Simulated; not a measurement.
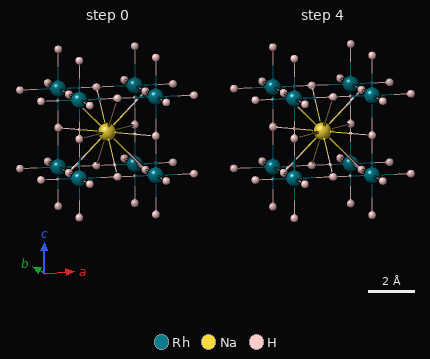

The structure of crystalline NaH3Rh (a generated structure, set up in Pm-3m) before (left) and after (right) a relaxation, at one scale.

Style: ball-and-stick. Shown: the cell of the calculation, slightly off an axis.

The start is a swapped structure.

All numbers below come from an electronic-structure code, DFT, PAW plane waves, PBE, spin-orbit.

The input:
```yaml
crystal:
  lattice:
    - [3.478356, 0.0, 0.0]
    - [0.0, 3.478356, 0.0]
    - [0.0, 0.0, 3.478356]
  atoms:
    - { symbol: Rh, position: [0.0, 0.0, 0.0], spin: 1, spin_axis: [0.0, 0.0, 1.0] }
    - { symbol: Na, position: [0.5, 0.5, 0.5] }
    - { symbol: H, position: [0.5, 0.0, 0.0] }
    - { symbol: H, position: [0.0, 0.5, 0.0] }
    - { symbol: H, position: [0.0, 0.0, 0.5] }
  symmetry: { tolerance: 0.0003 }
kpoints:
  mp_grid: { grid: [6, 6, 6], shift: [0, 0, 0] }
magnetization:
  noncollinear: true
  spin_orbit: true
scf:
  occupations: { method: fermi_dirac }
  lower_state_search: "off"
hamiltonian:
  pseudopotentials: { kind: paw_fr }
  xc: pbe
basis:
  ecutwfc: 420
  fft_grid_basis: typed
relax:
  max_steps: 40
  cell: { p_target: 0.0 }
  f_tol: 0.03
output:
  forces: true
  stress: true
  eigenvalues: true
  bader: true
  populations: true
  elf: true
  write_potential: true
  volumetric_format: npy
  dos:
    e_range: [-12, 8]
    de: 0.05
    projected: { site_lists: { H: [H], Na: [Na], Rh: [Rh] } }
    method: { smearing: { sigma: 0.1, scheme: gaussian } }
  write_density: true
checkpoint:
  read: saved_state
```

Run as
```bash
dft run input.yaml --threads 2 --pin off --max-ram 3584MiB --backend cpu --events-out ev --progress --plain --runs-dir out
```

Summarise the run.

Answer. No atom moves by more than 0.005 Å relative to the cell. The volume changes by +5.2 %, with a = b = c 3.478 → 3.537 Å (+1.7 %). Among the contacts that change: Rh1–Na2 3.012 → 3.063 Å, Na2–H3 2.460 → 2.501 Å, Rh1–H3 1.739 → 1.769 Å. The space group stays Pm-3m (No. 221). Over 3 accepted moves (4 points after the start) the energy falls by 6.9 meV per atom. All forces vanish by symmetry, so only the cell relaxes. Pressure: 5.27 GPa at the start and 0.03 GPa at the end. The SCF was repeated once at an unchanged geometry on a basis and grid sized afresh for the cell, which shifted the energy by 0.6 meV per atom at most. The program noted that the starting moments weren't kept.

Cost: the run behind this (5 atoms in its input) took 71 s on 2 threads of Arm Neoverse V2. The host was shared with other jobs. The program was a development build.
